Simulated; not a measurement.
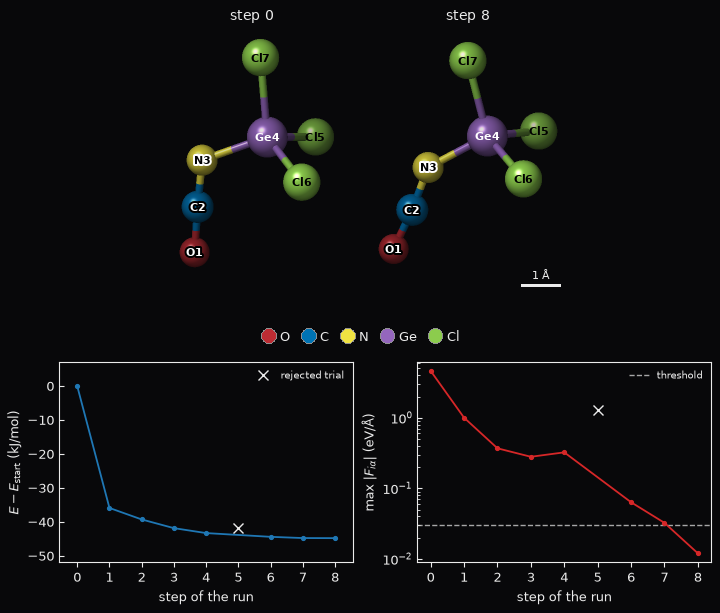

First and last geometry of a relaxation of GeCNOCl₃ (coarse preliminary run), with the history of the run. The picture is a ball-and-stick view, seen from a free direction.

The start comes from a force field.

Level of theory: RKS PBE-D4/def2-SVP. Settings: force threshold 0.03 eV/Å; at most 200 steps.

Did the run converge, and what did it change?

It converged. The energy falls by 44.8 kJ/mol in 7 accepted moves (8 points after the start). Largest force component: 4.6 eV/Å at the start, 0.012 eV/Å at the end. The line search rejected the trial step at point 5 of the run, counted from 0. The atom that moves furthest after the best rigid fit is O1 (0.45 Å). By element the largest moves are O 0.45 Å, N 0.33 Å, Cl 0.26 Å, Ge 0.12 Å, C 0.09 Å. Some distances before and after: O1–C2 1.240 → 1.177 Å, C2–N3 1.285 → 1.223 Å, Ge4–Cl5 2.209 → 2.148 Å, Ge4–Cl6 2.096 → 2.150 Å. Bond angles that change, for instance: C2–N3–Ge4 118.0° → 140.2°, N3–Ge4–Cl6 113.3° → 110.0°, Cl5–Ge4–Cl7 106.8° → 110.0°. The run took 16 s on 4 threads of Arm Neoverse V2, with other jobs on the host.

```csv
step,"E − E(0), kJ/mol","largest force component, eV/Å",note
0,0.00,4.6204,
1,-35.88,1.0030,
2,-39.26,0.3696,
3,-41.82,0.2803,
4,-43.28,0.3238,
5,-41.86,1.2927,rejected
6,-44.38,0.0636,
7,-44.74,0.0325,
8,-44.76,0.0120,
```
